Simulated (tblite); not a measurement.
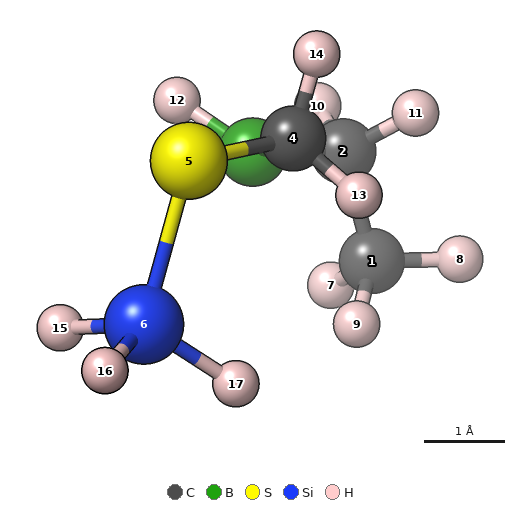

Fig. 1: The starting structure (ball-and-stick view, seen at a tilt; atoms are numbered from 1 in the order of the input).

# Geometry relaxation of C3H11BSSi

System: C3H11BSSi.
Method: GFN2-xTB geometry optimisation, gas phase (tblite 0.8.0).

It belongs to a series of runs on one base structure; here: H on C replaced by CH3.

## Log
```
step      E/eV     max force
  0    -495.81056    2.599
  1    -496.03581    1.859
  2    -496.18377    0.898
  3    -496.25720    0.650
  4    -496.29519    0.344
  5    -496.31209    0.340
  6    -496.32968    0.285
  7    -496.34219    0.273
  8    -496.35291    0.233
  9    -496.36112    0.239
 10    -496.36832    0.218
 11    -496.37484    0.193
 12    -496.38093    0.194
 13    -496.38710    0.182
 14    -496.39330    0.217
 15    -496.39943    0.195
 16    -496.40676    0.207
 17    -496.41596    0.315
 18    -496.42550    0.340
 19    -496.43338    0.208
 20    -496.43871    0.150
 21    -496.44278    0.164
 22    -496.44726    0.262
 23    -496.45163    0.231
 24    -496.45509    0.183
 25    -496.45792    0.152
 26    -496.46036    0.159
 27    -496.46247    0.191
 28    -496.46427    0.113
 29    -496.46587    0.106
 30    -496.46710    0.114
 31    -496.46861    0.142
 32    -496.47015    0.110
 33    -496.47189    0.130
 34    -496.47393    0.126
 35    -496.47633    0.137
 36    -496.47874    0.138
 37    -496.48079    0.113
 38    -496.48252    0.105
 39    -496.48443    0.130
 40    -496.48717    0.176
 41    -496.49089    0.192
 42    -496.49471    0.179
 43    -496.49637    0.214
 44    -496.49940    0.209
 45    -496.50128    0.135
 46    -496.50347    0.085
 47    -496.50504    0.086
 48    -496.50613    0.058
 49    -496.50680    0.064
 50    -496.50754    0.075
 51    -496.50854    0.080
 52    -496.50951    0.093
 53    -496.51030    0.087
 54    -496.51084    0.067
 55    -496.51132    0.043
 56    -496.51175    0.048
 57    -496.51225    0.052
 58    -496.51265    0.051
 59    -496.51295    0.039
 60    -496.51321    0.037
 61    -496.51352    0.041
 62    -496.51384    0.043
 63    -496.51413    0.044
 64    -496.51437    0.038
 65    -496.51460    0.032
 66    -496.51480    0.039
 67    -496.51499    0.033
 68    -496.51517    0.034
 69    -496.51536    0.030
 70    -496.51555    0.033
 71    -496.51570    0.036
 72    -496.51584    0.032
 73    -496.51599    0.033
 74    -496.51619    0.032
 75    -496.51638    0.028
 76    -496.51652    0.024
 77    -496.51663    0.023
 78    -496.51676    0.035
 79    -496.51696    0.043
 80    -496.51720    0.037
 81    -496.51742    0.036
 82    -496.51762    0.033
 83    -496.51785    0.034
 84    -496.51816    0.045
 85    -496.51852    0.047
 86    -496.51888    0.048
 87    -496.51927    0.051
 88    -496.51982    0.070
 89    -496.52051    0.071
 90    -496.52107    0.047
 91    -496.52138    0.041
 92    -496.52153    0.034
 93    -496.52165    0.033
 94    -496.52183    0.032
 95    -496.52207    0.030
 96    -496.52236    0.030
 97    -496.52254    0.030
 98    -496.52277    0.028
 99    -496.52298    0.027
100    -496.52316    0.030
101    -496.52333    0.031
102    -496.52354    0.036
103    -496.52381    0.039
104    -496.52419    0.047
105    -496.52475    0.061
106    -496.52564    0.074
107    -496.52681    0.085
108    -496.52806    0.072
109    -496.52919    0.084
110    -496.53013    0.084
111    -496.53087    0.106
112    -496.53216    0.088
113    -496.53466    0.093
114    -496.53633    0.078
115    -496.53724    0.067
116    -496.53782    0.060
117    -496.53848    0.053
118    -496.53901    0.066
119    -496.53951    0.042
120    -496.53995    0.044
121    -496.54026    0.032
122    -496.54038    0.030
123    -496.54050    0.025
124    -496.54059    0.022
125    -496.54070    0.023
126    -496.54084    0.027
127    -496.54095    0.022
128    -496.54102    0.018
129    -496.54106    0.017
130    -496.54112    0.018
131    -496.54120    0.023
132    -496.54131    0.026
133    -496.54144    0.024
134    -496.54156    0.024
135    -496.54167    0.024
136    -496.54178    0.023
137    -496.54188    0.019
138    -496.54193    0.013
139    -496.54196    0.011
140    -496.54199    0.009
```

## Trajectory as extended XYZ (Å, eV, eV/Å), 6 of the 141 frames kept, from step=0 to step=140
```
17
Properties=species:S:1:pos:R:3:forces:R:3 step=0 energy=-495.81056
C    -1.9442    1.2534    0.3819   -0.9260   1.8000   1.1270
C    -1.8900   -0.1942    0.0069    0.3920  -0.8180  -0.5750
B    -0.4489   -0.6228   -0.5581   -1.6030  -2.0090  -0.3860
C     0.4971   -1.3579    0.4681   -0.3270   1.3170   0.1590
S     2.1809   -1.5706   -0.1695    0.9220  -0.3200   0.0140
Si    2.9675    0.4101   -0.4115   -0.3940   0.4250  -0.1830
H    -2.3926    1.9003   -0.4096    0.4190  -0.5520   0.5390
H    -2.6151    1.3132    1.2837    0.6160   0.4990  -0.7730
H    -0.9648    1.6942    0.6479   -0.4950  -0.3150  -0.0650
H    -2.6863   -0.3745   -0.7408    0.3430  -0.1330   0.4570
H    -2.1085   -0.8029    0.9083    0.0510   0.2380  -0.5150
H    -0.5128   -1.0996   -1.6506    0.6480   0.7420   0.0950
H     0.5623   -0.7862    1.4216   -0.0200  -0.8200  -0.2810
H     0.0734   -2.3715    0.5882    0.3740   0.4960   0.2410
H     2.5867    0.8532   -1.7665    0.0920  -0.0600   0.1890
H     4.4206    0.4608   -0.2470   -0.2770  -0.2170   0.0600
H     2.2678    1.3071    0.5360    0.1850  -0.2740  -0.1040
17
Properties=species:S:1:pos:R:3:forces:R:3 step=28 energy=-496.46427
C    -1.8655    1.2012    0.3659   -0.0050  -0.0930  -0.0310
C    -1.9649   -0.3089    0.0476    0.0260   0.0160   0.0160
B    -0.5794   -0.7580   -0.5647    0.0220   0.0000   0.0230
C     0.4728   -1.3377    0.4432    0.0590   0.0030  -0.0170
S     2.2093   -1.5618   -0.1495   -0.0920   0.0600   0.0280
Si    2.8539    0.4526   -0.4551    0.0070  -0.0530   0.0090
H    -2.0173    1.7853   -0.5389    0.0420   0.0100   0.0460
H    -2.6133    1.4888    1.1021   -0.0320   0.0080  -0.0750
H    -0.8833    1.4459    0.7698   -0.0650   0.0050   0.0020
H    -2.8067   -0.4692   -0.6296    0.0270   0.0570   0.0540
H    -2.1938   -0.8415    0.9738    0.0130   0.0410  -0.0100
H    -0.3277   -0.6043   -1.6967   -0.0120  -0.0090   0.0010
H     0.5359   -0.7410    1.3559   -0.0070  -0.0200   0.0090
H     0.1661   -2.3371    0.7662    0.0610   0.0150  -0.0550
H     2.4805    0.9419   -1.7767   -0.0460  -0.0250  -0.0180
H     4.2937    0.3659   -0.2909    0.0230   0.0130  -0.0110
H     2.2328    1.2900    0.5665   -0.0220  -0.0280   0.0300
17
Properties=species:S:1:pos:R:3:forces:R:3 step=56 energy=-496.51175
C    -1.8633    1.2492    0.3400   -0.0100   0.0190   0.0270
C    -1.9027   -0.2700    0.1030    0.0110  -0.0460  -0.0090
B    -0.5360   -0.7527   -0.5262    0.0270  -0.0030   0.0390
C     0.5124   -1.4103    0.4356   -0.0170   0.0060   0.0270
S     2.2481   -1.5811   -0.1601   -0.0310  -0.0180   0.0120
Si    2.7857    0.4574   -0.4643    0.0110   0.0350  -0.0110
H    -1.6372    1.7784   -0.5825   -0.0190   0.0020  -0.0060
H    -2.8246    1.5945    0.7147    0.0060   0.0290  -0.0140
H    -1.1019    1.5038    1.0740    0.0230  -0.0080  -0.0120
H    -2.7466   -0.4791   -0.5571    0.0050   0.0000  -0.0300
H    -2.1164   -0.7539    1.0583   -0.0160   0.0060   0.0100
H    -0.3107   -0.5946   -1.6635    0.0020  -0.0060   0.0040
H     0.5629   -0.9053    1.4035    0.0090  -0.0260  -0.0080
H     0.2096   -2.4386    0.6521    0.0080   0.0040  -0.0190
H     2.2504    0.9338   -1.7340   -0.0190   0.0170  -0.0060
H     4.2363    0.4457   -0.4422    0.0270  -0.0090  -0.0160
H     2.2272    1.2348    0.6376   -0.0170  -0.0030   0.0140
17
Properties=species:S:1:pos:R:3:forces:R:3 step=84 energy=-496.51816
C    -1.8413    1.2656    0.3127    0.0110  -0.0040   0.0030
C    -1.8974   -0.2588    0.1068    0.0120  -0.0150  -0.0060
B    -0.5230   -0.7649   -0.4848    0.0200  -0.0100   0.0010
C     0.5145   -1.4591    0.4617   -0.0150   0.0030   0.0260
S     2.2529   -1.5677   -0.1437    0.0070  -0.0250   0.0220
Si    2.7466    0.4816   -0.4562    0.0030   0.0450  -0.0020
H    -1.6047    1.7664   -0.6223   -0.0070   0.0240  -0.0210
H    -2.7960    1.6414    0.6755    0.0050  -0.0220  -0.0110
H    -1.0748    1.5251    1.0395    0.0140  -0.0040   0.0070
H    -2.7171   -0.4693   -0.5836   -0.0160   0.0090   0.0120
H    -2.1525   -0.7228    1.0615    0.0070   0.0060   0.0050
H    -0.2754   -0.5977   -1.6165   -0.0130  -0.0060  -0.0140
H     0.5532   -1.0148    1.4591    0.0120  -0.0160  -0.0160
H     0.2324   -2.5061    0.6087   -0.0080   0.0340  -0.0120
H     2.1184    0.9678   -1.6803   -0.0050   0.0120   0.0170
H     4.1967    0.4837   -0.5418   -0.0160  -0.0190  -0.0050
H     2.2603    1.2416    0.6927   -0.0100  -0.0120  -0.0050
17
Properties=species:S:1:pos:R:3:forces:R:3 step=112 energy=-496.53216
C    -1.6812    1.2921    0.1957    0.0010   0.0440  -0.0040
C    -1.8437   -0.2366    0.1068   -0.0360   0.0270   0.0330
B    -0.5472   -0.8896   -0.5121   -0.0090   0.0060   0.0010
C     0.4916   -1.5594    0.4513   -0.0510   0.0080   0.0430
S     2.2436   -1.5129   -0.1211   -0.0090   0.0000  -0.0150
Si    2.5963    0.5813   -0.3299   -0.0080  -0.0010   0.0050
H    -1.5322    1.7172   -0.7947    0.0000   0.0010   0.0170
H    -2.5742    1.7392    0.6331    0.0780  -0.0100  -0.0270
H    -0.8224    1.5593    0.8120   -0.0610  -0.0430  -0.0290
H    -2.7293   -0.4347   -0.5006    0.0140  -0.0110  -0.0230
H    -2.0562   -0.6074    1.1111   -0.0110  -0.0140   0.0320
H    -0.3538   -0.8614   -1.6657    0.0030  -0.0090  -0.0110
H     0.4658   -1.1644    1.4701    0.0750  -0.0200  -0.0420
H     0.2701   -2.6295    0.5307    0.0450   0.0680  -0.0290
H     1.7118    1.1672   -1.3331   -0.0200  -0.0430   0.0340
H     3.9898    0.6391   -0.7313    0.0120  -0.0120   0.0090
H     2.3644    1.2125    0.9667   -0.0230   0.0070   0.0040
17
Properties=species:S:1:pos:R:3:forces:R:3 step=140 energy=-496.54199
C    -1.5999    1.2971    0.1353   -0.0010   0.0080  -0.0020
C    -1.8367   -0.2240    0.1241    0.0010  -0.0010  -0.0010
B    -0.5807   -0.9437   -0.5055    0.0020   0.0030  -0.0060
C     0.5037   -1.5791    0.4316   -0.0030  -0.0060   0.0000
S     2.2260   -1.4991   -0.2236   -0.0040   0.0020   0.0010
Si    2.5205    0.6113   -0.2697    0.0010   0.0010   0.0080
H    -1.4356    1.6665   -0.8742    0.0010   0.0000  -0.0060
H    -2.4615    1.8129    0.5536   -0.0040   0.0010   0.0040
H    -0.7264    1.5454    0.7351    0.0030  -0.0040   0.0010
H    -2.7415   -0.4139   -0.4564   -0.0070   0.0050  -0.0020
H    -2.0389   -0.5411    1.1491    0.0030   0.0000   0.0090
H    -0.4421   -0.9877   -1.6674    0.0040  -0.0040   0.0060
H     0.5285   -1.1783    1.4458    0.0060  -0.0010  -0.0010
H     0.3150   -2.6519    0.5216   -0.0010  -0.0080  -0.0040
H     1.5345    1.2221   -1.1550    0.0070  -0.0040  -0.0040
H     3.8849    0.7516   -0.7430   -0.0030   0.0030  -0.0020
H     2.3431    1.1240    1.0875   -0.0060   0.0050  -0.0010
```

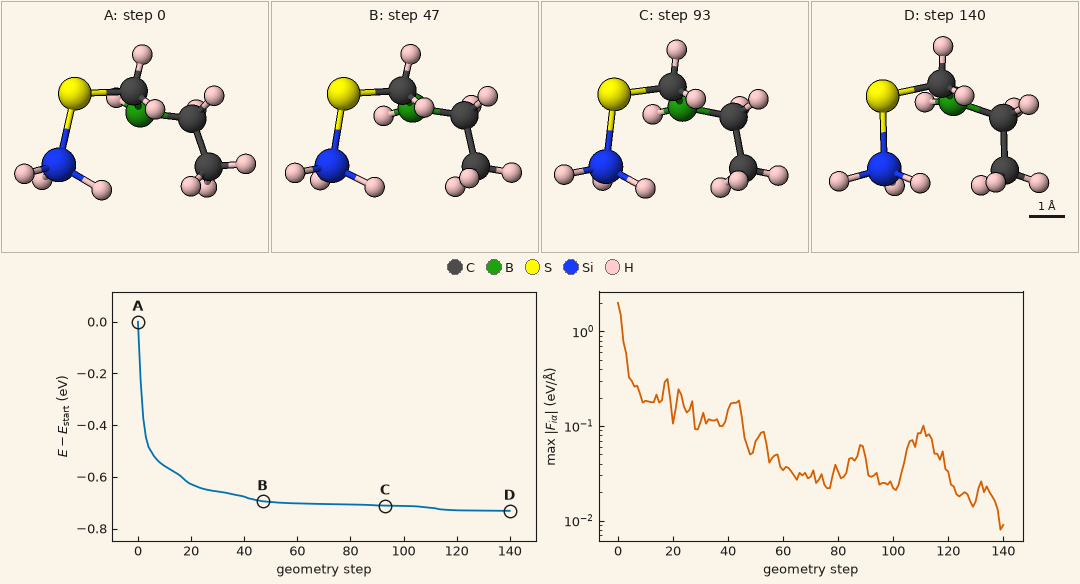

Fig. 2: Frames of the relaxation (ball-and-stick view, seen at a tilt) above the curves, on which the letters mark them (steps are counted from 0).

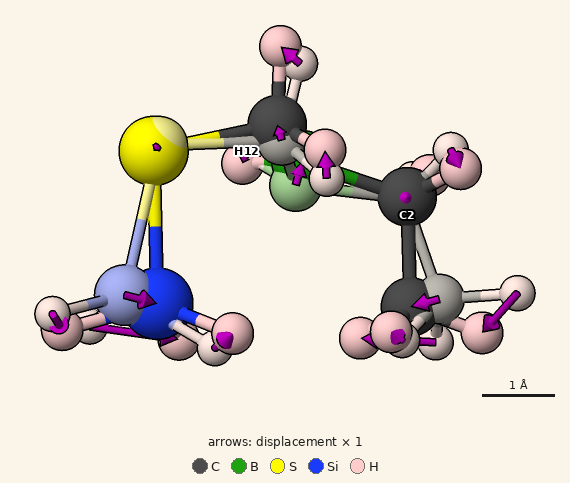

Fig. 3: Start (faint) and end (solid) with the displacements as pink arrows, at true length (ball-and-stick view, seen at a tilt). The two geometries are laid on each other by the best rigid fit. Over 140 geometry steps the energy falls by 0.731 eV. Largest force component: 2 eV/Å at the start, 0.009 eV/Å at the end. The atom that moves furthest after the best rigid fit is H15 (1.27 Å). By element the largest moves are H 1.27 Å, Si 0.50 Å, C 0.42 Å, B 0.35 Å, S 0.10 Å. Among the contacts that change: C1–C2 1.496 → 1.539 Å, C1–H8 1.126 → 1.088 Å, C4–S5 1.813 → 1.844 Å, C1–H7 1.116 → 1.087 Å. Among the angles that change: S5–Si6–H16 112.6° → 103.5°, C2–B3–H12 112.4° → 120.5°, H13–C4–H14 113.6° → 106.7°. (Atoms are counted from 1 in the order of the input.)

The run was set up as follows.

## The input
```
{"job": {"kind": "relax", "xc": "GFN2-xTB", "basis": "xTB"}, "charge": 0, "multiplicity": 1}
C     -1.944200     1.253400     0.381900
C     -1.890000    -0.194200     0.006900
B     -0.448900    -0.622800    -0.558100
C      0.497100    -1.357900     0.468100
S      2.180900    -1.570600    -0.169500
Si     2.967500     0.410100    -0.411500
H     -2.392600     1.900300    -0.409600
H     -2.615100     1.313200     1.283700
H     -0.964800     1.694200     0.647900
H     -2.686300    -0.374500    -0.740800
H     -2.108500    -0.802900     0.908300
H     -0.512800    -1.099600    -1.650600
H      0.562300    -0.786200     1.421600
H      0.073400    -2.371500     0.588200
H      2.586700     0.853200    -1.766500
H      4.420600     0.460800    -0.247000
H      2.267800     1.307100     0.536000
```

The first line tells a small driver script what to run in tblite; the rest is the geometry in Å.

Run as:
```bash
OMP_NUM_THREADS=1 python <driver script> task.json out
```

## Key numbers

| quantity | value |
| --- | --- |
| outcome | converged |
| total energy | −496.5420 eV |
| hardware | 1 CPU thread, shared host |
| wall time | 0.96 s |
| peak memory | 0.24 GiB |

Hardware: one thread of Arm Neoverse V1. The machine was shared with other jobs.
